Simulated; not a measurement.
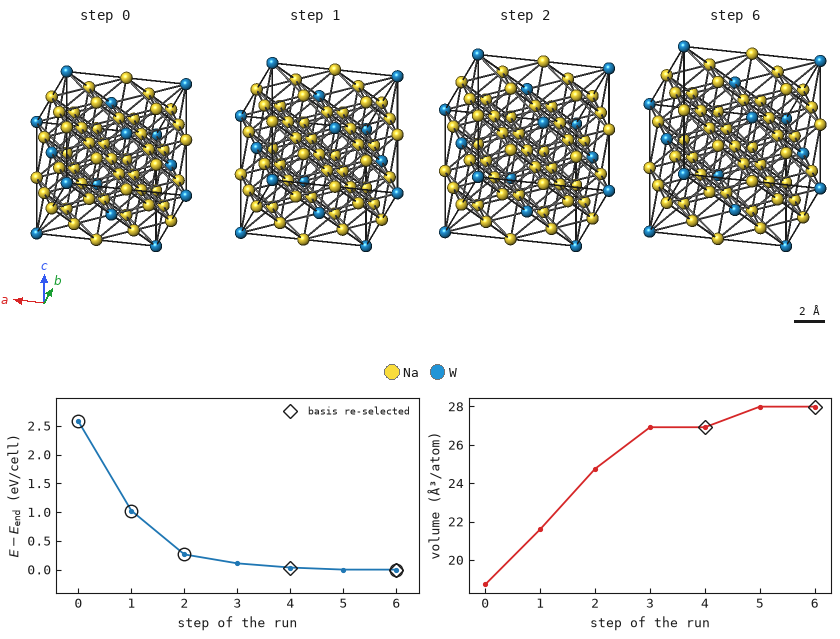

Frames of a relaxation of solid Na₇W (a generated structure, set up in Fm-3m) (coarse preliminary run), marked on the history of the run. The picture is a ball-and-stick view of the conventional cell (4 times the calculation's cell), seen from a free direction. Lengths and directions refer to the drawn axes.

Method: DFT PBE, scalar-relativistic, plane waves, PAW.

Input file:
```yaml
crystal:
  lattice:
    - [0.0, 4.21524414, 4.21524414]
    - [4.21524414, 0.0, 4.21524414]
    - [4.21524414, 4.21524414, 0.0]
  atoms:
    - { symbol: Na, position: [0.5, 0.0, 0.0] }
    - { symbol: Na, position: [0.0, 0.5, 0.5] }
    - { symbol: Na, position: [0.0, 0.5, 0.0] }
    - { symbol: Na, position: [0.5, 0.0, 0.5] }
    - { symbol: Na, position: [0.0, 0.0, 0.5] }
    - { symbol: Na, position: [0.5, 0.5, 0.0] }
    - { symbol: Na, position: [0.5, 0.5, 0.5] }
    - { symbol: W, position: [0.0, 0.0, 0.0] }
basis:
  ecutwfc: 420
kpoints:
  mp_grid: { grid: [4, 4, 4] }
hamiltonian:
  xc: pbe
scf:
  occupations: { method: gaussian, width: 0.1 }
  lower_state_search: "off"
output:
  forces: true
  stress: true
  eigenvalues: true
relax:
  adjacent_minimum: "off"
  f_tol: 0.04
  max_steps: 70
  cell: { stress_tol: 0.4 }
```

Launched with:
```bash
dft run input.yaml --threads 1 --pin off --max-ram 2048MiB --backend cpu --events-out ev --progress --plain --runs-dir out
```

> Describe the path.

The atoms keep their places relative to the cell (all moves are under 0.005 Å). Cell: a = b = c 8.430 → 9.640 Å (+14.3 %). Volume +49.5 %. Among the contacts that change: Na1–Na3 2.981 → 3.408 Å, Na1–W8 2.981 → 3.408 Å. The space group stays Fm-3m (No. 225). The energy falls by 2.576 eV per cell of the calculation in 4 accepted moves (6 points after the start). All forces vanish by symmetry, so only the cell relaxes. The pressure goes from 14.96 to 0.34 GPa. The SCF was repeated twice at an unchanged geometry on a basis and grid sized afresh for the cell, which shifted the energy by 72.7 meV per cell of the calculation at most. Energy changes below include the shifts from bases selected anew. From step 0 to 1: volume +15.3 %, energy −1.552 eV per cell of the calculation. From step 1 to 2: volume +14.6 %, energy −0.760 eV per cell of the calculation. From step 2 to 6: volume +13.1 %, energy −0.264 eV per cell of the calculation.

```
step  E − E(0), meV/atom  pressure, GPa  volume, Å³/atom                      note
   0                0.00          14.96           18.724                          
   1             -193.97           7.42           21.599                          
   2             -288.93           2.64           24.753                          
   3             -308.35           0.33           26.919                          
   4             -317.44           1.03           26.919  same geometry, new basis
   5             -321.93           0.35           27.992                          
   6             -321.96           0.34           27.992  same geometry, new basis
```

Timing: the PBE cell relaxation behind this (8 atoms in its input) needed 19 s (wall time) on one thread of Intel Xeon Platinum 8488C (Sapphire Rapids), with a peak memory of 0.6 GiB. The host was shared, so the time is rough. The program was a development build.
